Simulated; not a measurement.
**Single-point calculation of SrBe3**

- system: SrBe3 (Pm-3m, 4 atoms in the cell)
- method: DFT PBE, scalar-relativistic, plane waves, PAW, no spin polarisation

The structure was made by swapping elements on the sites of another compound; it need not be a known phase. It belongs to a series of runs on one base structure; here: Cu3Au (L1_2) type (Pm-3m, No. 221). Figures and captions count atoms from 1; the log counts them from 0 in places.

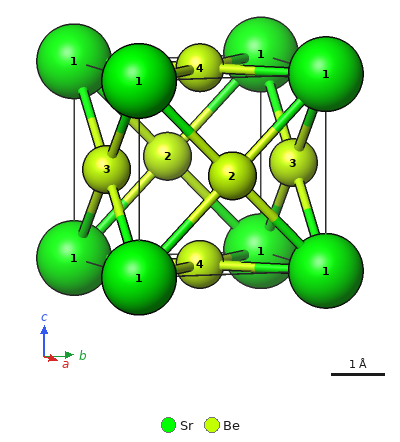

Fig. 1: The input geometry (ball-and-stick view of the cell of the calculation, seen slightly off an axis; atoms are numbered from 1 in the order of the input).

**Input**
```yaml
crystal:
  lattice:
    - [3.7816593808, 0.0, 0.0]
    - [0.0, 3.7816593808, 0.0]
    - [0.0, 0.0, 3.7816593808]
  atoms:
    - { symbol: Sr, position: [0.0, 0.0, 0.0] }
    - { symbol: Be, position: [0.0, 0.5, 0.5] }
    - { symbol: Be, position: [0.5, 0.0, 0.5] }
    - { symbol: Be, position: [0.5, 0.5, 0.0] }
basis:
  ecutwfc: 420
kpoints:
  mp_grid: { grid: [6, 6, 6] }
hamiltonian:
  xc: pbe
scf:
  occupations: { method: gaussian, width: 0.1 }
  lower_state_search: "off"
output:
  forces: true
  stress: true
  eigenvalues: true
```

Launch command:
```bash
dft run input.yaml --threads 1 --pin off --max-ram 2560MiB --backend cpu --events-out ev --progress --plain --runs-dir out
```

**The program's output**
```
Engine: dft, aarch64-unknown-linux-gnu
Pseudopotentials: kind: paw
Pseudopotential: Sr, paw, valence charge 10, recommended cutoff 420 eV (normal), Sr.paw
Pseudopotential: Be, paw, valence charge 2, recommended cutoff 420 eV (normal), Be.paw
Functional definition: PBE
  parameter kappa = 0.804
  parameter beta = 0.06672455060314922
  exchange = pbe_x(kappa = kappa, mu = beta*pi^2/3)
  correlation = pbe_c(beta = beta)
Crystal: 4 atoms, lattice volume = 54.081 Å³
Basis set: ecut = 420 eV, 1021 PW (Γ), exchange–correlation on 54×54×54 points (8 copies of the dense FFT grid, shifted against one another)
Bands: 12, of which v1, the nominal top of the filled ones, is band 8 counted from 1 (7 counted from 0)
Symmetry: 48 space group operations
Space group: Pm-3m (ITA 221), of the structure as read, at distance tolerance 3.8e-5 Å
k-points: 20 of 216
Non-local potential: Sr, projectors of the file, l = 0: 3, l = 1: 2, l = 2: 2
Non-local potential: Be, projectors of the file, l = 0: 2, l = 1: 2, l = 2: 1
PAW form: soft (Blöchl's): semilocal exchange-correlation on the pseudo side does not see the compensation charge
PAW one-centre angular grid: Sr, 110 points (default); XC on 64 Gauss nodes
PAW one-centre angular grid: Be, 110 points (default); XC on 64 Gauss nodes
Initial density: superposition of atomic densities (neutral atoms: chi_scale 0, normalization atom), corrected by the library's trained network
Initial wavefunctions: pseudopotential atomic-orbital guess
Functional: x = pbe(κ = 0.804, μ = 0.2195149727645171), c = pbe(β = 0.06672455060314922)
SCF iter   1: F=—  HF=-3816.860200 eV  |F-HF|=—  |Δ(HF+E_count)|=         —  Δρ=4.10e-3  dr2=1.06e-2  ethr=1.77e-3  ⟨swp⟩=7.8  Hψ=1853  notcnv=0
preconditioner: auto → none  [metal: Δε(μ)=0.062 eV  Ē_g=10.727 eV  σ=0.100 eV  W_gap=0.33  n_scr=6 (ndim 8)  ℏωp=18.9 eV  f_vac=0.000  D(μ)=3.45/eV (n_scr^D=32)  sad-step TF]
SCF iter   2: F=—  HF=-3816.857101 eV  |F-HF|=—  |Δ(HF+E_count)|=   3.10e-3  Δρ=2.00e-3  dr2=2.95e-3  ethr=6.60e-5  ⟨swp⟩=2.0  Hψ=500  notcnv=0  defer=1
SCF iter   3: F=—  HF=-3816.856471 eV  |F-HF|=—  |Δ(HF+E_count)|=   6.30e-4  Δρ=3.07e-4  dr2=7.19e-5  ethr=1.85e-5  ⟨swp⟩=2.5  Hψ=388  notcnv=0  defer=1
SCF iter   4: F=—  HF=-3816.856510 eV  |F-HF|=—  |Δ(HF+E_count)|=   3.94e-5  Δρ=9.56e-5  dr2=1.92e-6  ethr=4.50e-7  ⟨swp⟩=2.0  Hψ=340  notcnv=0  defer=1
SCF iter   5: F=—  HF=-3816.856513 eV  |F-HF|=—  |Δ(HF+E_count)|=   2.96e-6  Δρ=2.18e-5  dr2=1.31e-7  ethr=1.20e-8  ⟨swp⟩=2.1  Hψ=387  notcnv=0  defer=1
SCF iter   6: F=-3816.856513 eV  HF=-3816.856513 eV  |F-HF|=8.46e-10  |Δ(HF+E_count)|=   1.09e-8  Δρ=1.69e-6  dr2=1.72e-9  ethr=6.25e-10  ⟨swp⟩=6.5  Hψ=1237  notcnv=0
SCF 1 converged in 6 iterations: F = -3816.856513 eV  dr2 = 1.72e-9
  greatest PAW one-centre occupation: 0.988 electrons in one spin orbital (limit 2), on the Sr atom at site 0 (counted from 0), in its partial waves of l = 0
```

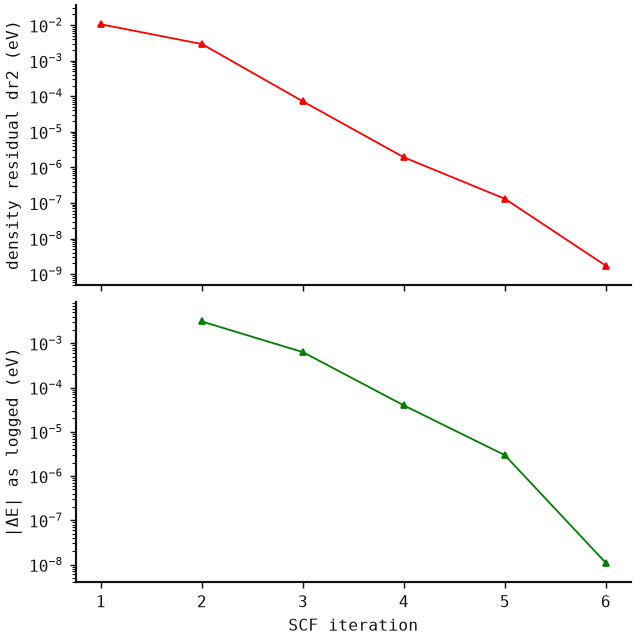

Fig. 2: Convergence of the self-consistent field: density residual dr2 and size of the energy change against the SCF iteration. The residual falls at every step.

```
SCF converged after 6 iterations
Free energy (F): -3816.856513 eV
Harris-Foulkes:  -3816.856513 eV  (|F-HF|=8.46e-10)
Internal energy: -3816.839768 eV  (E = F + TS)
E sigma→0 (E₀):  -3816.848141 eV
Entropy (-TS):   -0.016745 eV (-4.186 meV/atom)
Fermi energy:    8.339331 eV
--- Per-component energies (eV) ---
  E_band       = -46.449279
  E_kinetic    = 309.899366
  E_local      = -644.868707  (includes V_loc(G=0)·N_el)
  E_nonlocal   = 220.079164
  E_hartree    = 169.175206
  E_xc         = -232.633885
  E_vxc        = -224.753709  (∫ρ·V_xc dr)
  E_paw        = -2873.777984  (= ΣΔE_a)
  E_vpaw       = -45.155292  (= ΣTr[D̂ρ^β])
  E_aug_tail   = -0.000002  (compensation charges beyond the density's cutoff)
  E_ewald      = -764.712927
  E_smearing   = -0.016745  (= −TS)
  E_closure    = 0.000000  (closes the sum)
  Σ components = -3816.856513   (vs F -3816.856513, Δ=0.00e0)
--- Forces (eV/Å), atoms counted from 1 ---
  atom   1  Sr    -0.00000000     0.00000000    -0.00000000
  atom   2  Be     0.00000000     0.00000000    -0.00000000
  atom   3  Be    -0.00000000    -0.00000000     0.00000000
  atom   4  Be    -0.00000000     0.00000000     0.00000000
  max |Σ_I F_I| component: 1.40e-31 eV/Å
--- Stress (GPa, compression-positive) ---
       24.030736       0.000000       0.000000
        0.000000      24.030736       0.000000
        0.000000       0.000000      24.030736
  P = ⅓ Tr σ = 24.0307 GPa (240.307 kbar)
--- Band table (eV; the first three rows and the last of 20) ---
  k-point 0: bands = ["-25.0117", "-7.2712", "-7.2712", "-7.2712", "1.2731", "7.9899", "7.9899", "8.9873", "8.9873", "8.9873", "14.1067", "14.1067"]
  k-point 1: bands = ["-25.0034", "-7.4309", "-7.2506", "-7.2506", "1.6350", "7.0310", "8.0399", "8.7866", "8.7866", "9.8431", "12.6279", "12.6279"]
  k-point 2: bands = ["-24.9866", "-7.7278", "-7.2090", "-7.2090", "2.5743", "5.4447", "8.1486", "8.3177", "8.3177", "11.7057", "12.2368", "12.2368"]
  k-point 19: bands = ["-24.9093", "-7.6896", "-7.6896", "-7.6896", "5.5603", "6.1557", "6.1557", "6.1557", "8.8995", "8.8995", "8.8995", "16.7909"]
```

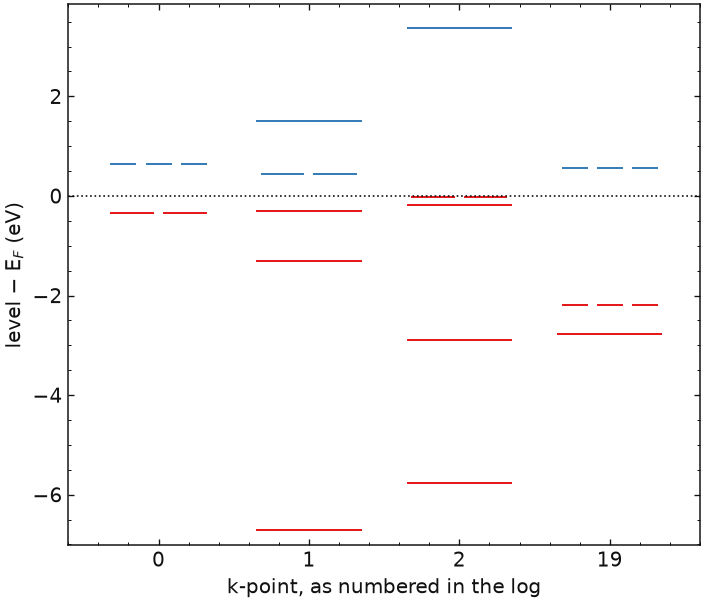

Fig. 3: Kohn–Sham levels near the Fermi level (dotted) at the few k-points that the log prints; levels within 0.02 eV of each other stand side by side. The system is metallic on the full mesh.

**Results in brief**

- outcome: converged
- space group (tolerance 0.01 Å): Pm-3m (221)
- electrons treated: 16
- free energy: −3816.8565 eV
- Fermi energy: 8.339 eV
- gap on the k-point mesh: none (metallic)
- pressure: 24.03 GPa
- largest force (length of the vector): under 0.001 eV/Å
- hardware: 1 thread of Arm Neoverse V1, 24 GiB of memory available, shared host
- wall time: 1.2 s
- peak memory: 0.28 GiB

**Notes**

The cell is under a pressure of 24 GPa at this level, so it is not at its equilibrium volume.
